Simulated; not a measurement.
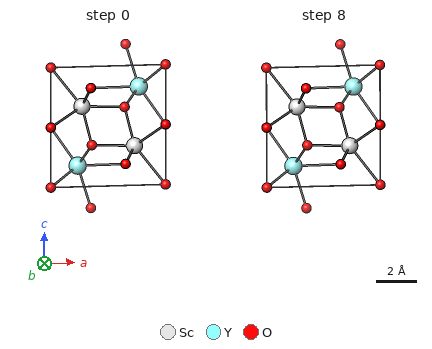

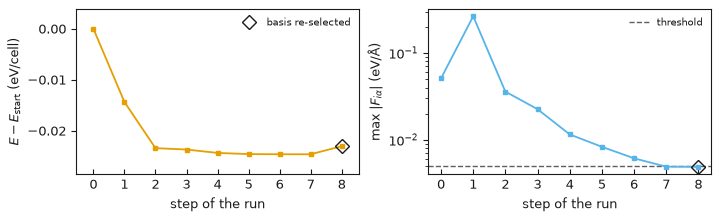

First and last geometry of a relaxation of crystalline YScO3 (built on the A-type host type), with the history of the run. Style: ball-and-stick. Shown: the cell of the calculation, along the b axis.

These are results of DFT, r2SCAN, plane waves, PAW, not measurements. Settings: plane-wave cutoff 500 eV; k-point mesh 4 × 6 × 4; occupations fermi dirac; smearing width 0.02 eV; no spin polarisation; cell and atoms relaxed; force threshold 0.005 eV/Å.

What do the curves and the structures tell?

It converged. Over 7 accepted moves (8 points after the start) the energy falls by 23.0 meV per cell of the calculation. The largest force component goes from 0.051 to 0.0049 eV/Å. The pressure goes from −2.93 to 0.00 GPa. At 1 point the geometry stayed and the basis and grid were re-selected for the new cell (energy shift of 1.6 meV per cell of the calculation at most each time). The largest moves relative to the cell, 0.022 Å, are those of Sc atoms. By element the largest moves are Sc 0.022 Å, Y 0.015 Å, O 0.004 Å. The drawn cell changes as follows: a 5.802 → 5.741 Å (−1.1 %), b 3.584 → 3.553 Å (−0.9 %), c 6.062 → 6.057 Å (−0.1 %), β 88.4° → 88.8°; the volume changes by −2.0 %. Near-neighbour distances that change, for instance: Y–Y 3.505 → 3.461 Å, O–Sc 2.614 → 2.573 Å, Y–Y 3.584 → 3.553 Å, O–Y 2.423 → 2.395 Å. The space group stays P2/m (No. 10). The run took 95 s on 4 threads of Arm Neoverse V1, on a shared host, peak memory 0.86 GiB.
